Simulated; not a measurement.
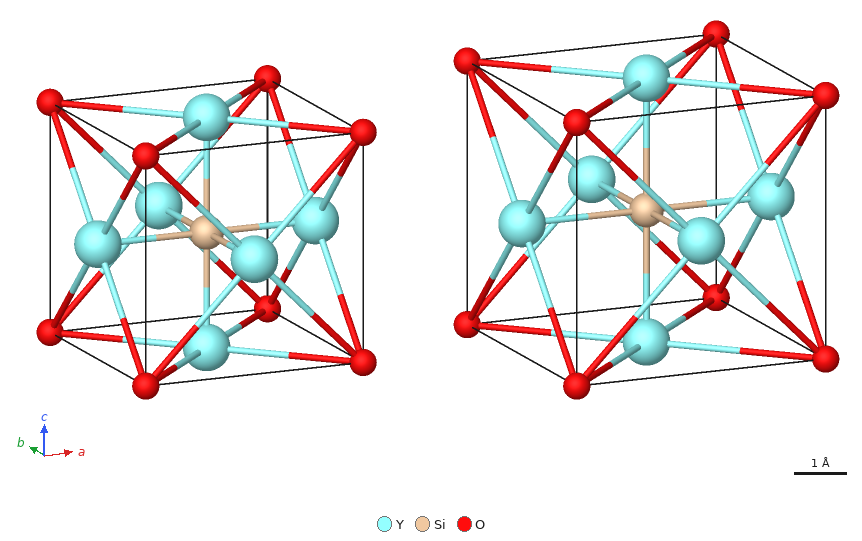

Two geometries of a crystal of Y₃SiO (a generated structure, set up in Pm-3m) (coarse preliminary run), drawn at one scale. One is the start of a relaxation, the other its converged end. A ball-and-stick model of the cell of the calculation, seen slightly off an axis.

All numbers below come from DFT PBE, scalar-relativistic, plane waves, PAW. Settings: plane-wave cutoff 420 eV; k-point mesh 4 × 4 × 4; occupations gaussian; smearing width 0.1 eV; no spin polarisation; cell and atoms relaxed; force threshold 0.04 eV/Å; at most 70 steps.

Which of the two is the end point?

The right one is the relaxed one. No atom moves by more than 0.005 Å relative to the cell. The drawn cell changes as follows: a = b = c 4.633 → 5.307 Å (+14.5 %); the volume changes by +50.2 %. Some distances before and after: O–Y 3.276 → 3.752 Å, Y–Y 3.276 → 3.752 Å, Si–Y 2.317 → 2.653 Å. The space group stays Pm-3m (No. 221). The energy falls by 4.308 eV per cell of the calculation in 5 accepted moves (7 points after the start). All forces vanish by symmetry, so only the cell relaxes. The pressure goes from 36.07 to 0.25 GPa. At 2 points the geometry stayed and the basis and grid were re-selected for the new cell (energy shift of 0.211 eV per cell of the calculation at most each time). The run took 15 s on 1 thread of Intel(R) Xeon(R) Platinum 8488C (Sapphire Rapids), on a shared host, peak memory 0.45 GiB.
